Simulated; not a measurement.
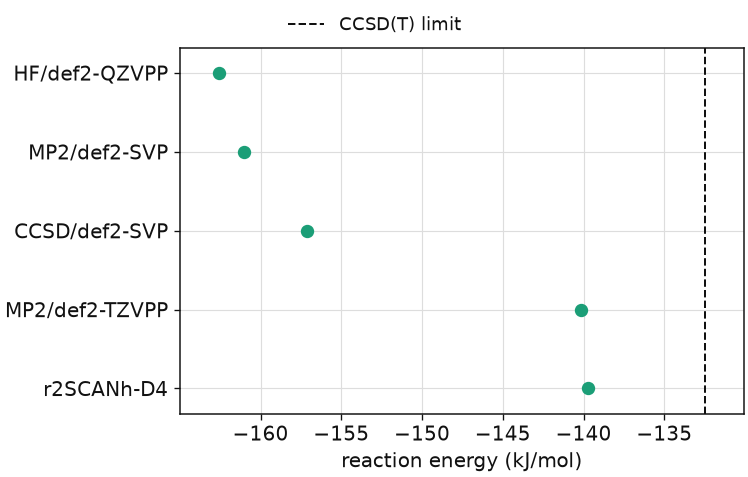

Electronic reaction energy of CH₈BNSi (C[SiH2]BN) + H₂O (O) → BNH₄O (NBO) + CH₆Si (C[SiH3]) (SMILES in brackets) at several levels (functionals in def2-TZVPP unless a basis is named), isolated molecules at PBE0-D4 triple-zeta geometries, minima by their frequencies, no zero-point or thermal terms. The line is frozen-core CCSD(T) at the basis limit (MP2 extrapolated from triple and quadruple zeta, plus CCSD(T) less MP2 in a smaller set). The distance of MP2/def2-SVP, CCSD/def2-SVP and MP2/def2-TZVPP to the limit includes basis error.

> What range do the values span, the line included?

From −162.6 kJ/mol (HF/def2-QZVPP) to −132.5 kJ/mol (CCSD(T) limit).

> Give the values.

| level | kJ/mol | less CCSD(T) limit |
| --- | --- | --- |
| HF/def2-QZVPP | −162.6 | −30.1 |
| MP2/def2-SVP | −161.0 | −28.5 |
| CCSD/def2-SVP | −157.1 | −24.6 |
| MP2/def2-TZVPP | −140.2 | −7.7 |
| r2SCANh-D4 | −139.7 | −7.2 |
| CCSD(T) limit | −132.5 | 0.0 |

Caveats: one conformer of each flexible molecule.
